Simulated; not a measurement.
# What a change does: single-point calculation on CH3FZn

System: CH3FZn, charge +1, multiplicity 2.
Method of the first run: UKS PBE-D4/def2-SVP.

Text and figures count atoms from 1; the logs count them from 0 in places.

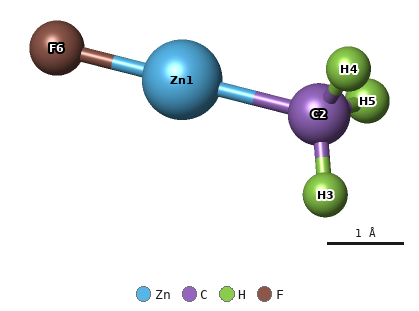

Fig. 1: The input geometry (ball-and-stick view, seen at a tilt; atoms are numbered from 1 in the order of the input). Sticks mark near contacts. Bond lengths as drawn: C–H 1.11 Å, C–Zn 1.92 Å and F–Zn 1.76 Å.

Input, the first run:
```yaml
crystal:
  periodic: [false, false, false]
  atoms:
    - { symbol: Zn, position_ang: [-0.006085, 0.00279, -1.1829] }
    - { symbol: C, position_ang: [0.003874, -0.002059, 0.737659] }
    - { symbol: H, position_ang: [-0.452163, 0.92796, 1.132432] }
    - { symbol: H, position_ang: [1.041089, -0.07173, 1.122466] }
    - { symbol: H, position_ang: [-0.571302, -0.865101, 1.128904] }
    - { symbol: F, position_ang: [-0.015423, 0.00814, -2.938571] }
magnetization:
  spin_polarized: true
  initial_magnetization: 1
total_charge: 1
basis:
  gaussian: { orbitals: def2-SVP }
hamiltonian:
  xc: pbe
  dispersion: d4
output:
  forces: true
```

Launched with:
```bash
dft run input.yaml --threads 1 --pin off --max-ram 2560MiB --backend cpu --events-out ev --progress --plain --runs-dir out
```

Hardware: 1 thread of Intel Xeon @ 2.50GHz (Skylake/Cascade Lake), 189 GiB of memory available, shared host.

Output (the first run):
```
Engine: dft, x86_64-unknown-linux-gnu
Functional definition: PBE
  parameter kappa = 0.804
  parameter beta = 0.06672455060314922
  exchange = pbe_x(kappa = kappa, mu = beta*pi^2/3)
  correlation = pbe_c(beta = beta)
838 factors; their error is unknown
mean field evaluation 1: about -52150.9185 eV, gradient 1.0e2 eV
mean field evaluation 2: about -51897.8274 eV, gradient 2.1e2 eV
mean field evaluation 4: about -52189.0684 eV, gradient 1.6e1 eV
mean field evaluation 8: about -52189.4500 eV, gradient 1.7e1 eV
mean field evaluation 16: about -52190.9605 eV, gradient 1.3e0 eV
mean field evaluation 32: about -52190.9327 eV, gradient 3.1e-3 eV
mean field evaluation 64: about -52190.9328 eV, gradient 1.2e-3 eV
mean field evaluation 96: about -52190.9329 eV, gradient 2.6e-6 eV
mean field evaluation 128: about -52190.9314 eV, gradient 4.1e-1 eV
mean field evaluation 160: about -52190.9325 eV, gradient 3.4e-3 eV
mean field evaluation 192: about -52190.9325 eV, gradient 1.9e-1 eV
mean field evaluation 224: about -52190.9302 eV, gradient 1.8e-1 eV
mean field evaluation 256: about -52190.9219 eV, gradient 4.6e-1 eV
mean field evaluation 288: about -52190.8876 eV, gradient 2.8e0 eV
mean field -52190.93292496 eV, -1917.9814087073 hartree, gradient 1.6e-9 eV, S^2 0.753884; 7 other end points of the search recorded, 0 dependent functions left out
the calculation of the forces begins
reference -52190.93297640 eV, -1917.9814105978 hartree; 24, 23 occupied and 50, 51 virtual orbitals, 838 factors
Total energy: -52190.98561606 eV, -1917.9833450694 hartree
Atom 0 at    -0.006085     0.002790    -1.182900 Å, force     0.229722    -0.553281    -0.549965 eV/Å
Atom 1 at     0.003874    -0.002059     0.737659 Å, force    -0.155297     0.408180     3.242849 eV/Å
Atom 2 at    -0.452163     0.927960     1.132432 Å, force    -0.175304     0.357975    -0.541566 eV/Å
Atom 3 at     1.041089    -0.071730     1.122466 Å, force     0.578387     0.019961    -0.745944 eV/Å
Atom 4 at    -0.571302    -0.865101     1.128904 Å, force    -0.379021    -0.461308    -0.755690 eV/Å
Atom 5 at    -0.015423     0.008140    -2.938571 Å, force    -0.098487     0.228474    -0.649684 eV/Å
Dipole moment:     0.021196    -0.040475     1.052963 e Å
```

The input of the second run differs as follows (lines with − go, lines with + come):
```diff
-    - { symbol: Zn, position_ang: [-0.006085, 0.00279, -1.1829] }
-    - { symbol: C, position_ang: [0.003874, -0.002059, 0.737659] }
-    - { symbol: H, position_ang: [-0.452163, 0.92796, 1.132432] }
-    - { symbol: H, position_ang: [1.041089, -0.07173, 1.122466] }
-    - { symbol: H, position_ang: [-0.571302, -0.865101, 1.128904] }
-    - { symbol: F, position_ang: [-0.015423, 0.00814, -2.938571] }
+    - { symbol: Zn, position_ang: [0.084373, -0.018003, -1.183434] }
+    - { symbol: C, position_ang: [-0.156755, 0.034865, 0.738579] }
+    - { symbol: H, position_ang: [-0.693856, 0.982892, 1.000093] }
+    - { symbol: H, position_ang: [0.802204, -0.017567, 1.332936] }
+    - { symbol: H, position_ang: [-0.814527, -0.807828, 1.054884] }
+    - { symbol: F, position_ang: [-0.186765, 0.047526, -2.937534] }
```

Predict how the results change.

With the same method and basis, the second run lies 2.3 kcal/mol lower. The largest force goes from 3.272 to 3.210 eV/Å. On the same kind of shared host the second run took about 0.07 times as long.

Output (the second run):
```
Engine: dft, x86_64-unknown-linux-gnu
Functional definition: PBE
  parameter kappa = 0.804
  parameter beta = 0.06672455060314922
  exchange = pbe_x(kappa = kappa, mu = beta*pi^2/3)
  correlation = pbe_c(beta = beta)
838 factors; their error is unknown
mean field evaluation 1: about -52150.5842 eV, gradient 1.0e2 eV
mean field evaluation 2: about -51891.0324 eV, gradient 2.0e2 eV
mean field evaluation 4: about -52188.8165 eV, gradient 1.8e1 eV
mean field evaluation 8: about -52189.6525 eV, gradient 1.6e1 eV
mean field evaluation 16: about -52191.0743 eV, gradient 1.3e-2 eV
mean field evaluation 32: about -52190.9051 eV, gradient 2.3e0 eV
mean field -52191.03252060 eV, -1917.9850687796 hartree, gradient 8.9e-6 eV, S^2 0.753633; 7 other end points of the search recorded, 0 dependent functions left out
the calculation of the forces begins
reference -52191.03257216 eV, -1917.9850706745 hartree; 24, 23 occupied and 50, 51 virtual orbitals, 838 factors
Total energy: -52191.08516156 eV, -1917.9870032992 hartree
Atom 0 at     0.084373    -0.018003    -1.183434 Å, force     0.544462    -0.110107    -0.689494 eV/Å
Atom 1 at    -0.156755     0.034865     0.738579 Å, force    -0.680076     0.290177     3.123369 eV/Å
Atom 2 at    -0.693856     0.982892     1.000093 Å, force     0.138212     0.077135    -0.681311 eV/Å
Atom 3 at     0.802204    -0.017567     1.332936 Å, force     0.163910    -0.017922    -0.996629 eV/Å
Atom 4 at    -0.814527    -0.807828     1.054884 Å, force    -0.002578    -0.273562    -0.672671 eV/Å
Atom 5 at    -0.186765     0.047526    -2.937534 Å, force    -0.163930     0.034278    -0.083265 eV/Å
Dipole moment:     0.127257    -0.030143     0.997151 e Å
```

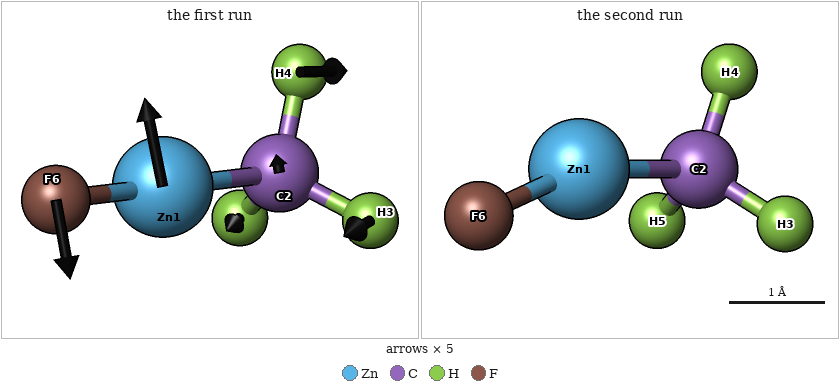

Fig. 2: The two input geometries at one scale (ball-and-stick view, seen at a tilt). The black arrows on the first give the shifts of the atoms after the best rigid fit, magnified 5 times. The largest move after the best rigid fit is that of Zn1, 0.19 Å. Largest moves by element: Zn 0.19 Å, F 0.17 Å, H 0.16 Å, C 0.04 Å. Among the contacts that change: C2–H4 1.108 → 1.129 Å, Zn1–F6 1.756 → 1.776 Å, Zn1–C2 1.921 → 1.938 Å, C2–H3 1.108 → 1.121 Å.

The two runs side by side:

| quantity | the first run | the second run |
| --- | --- | --- |
| outcome | converged | converged |
| total energy (hartree) | −1917.983345 | −1917.987003 |
| ⟨S²⟩ | 0.754 | 0.754 |
| largest force (eV/Å) | 3.272 | 3.210 |
| basis functions | 74 | 74 |
| wall time (shared host) | 3.7 min | 16 s |
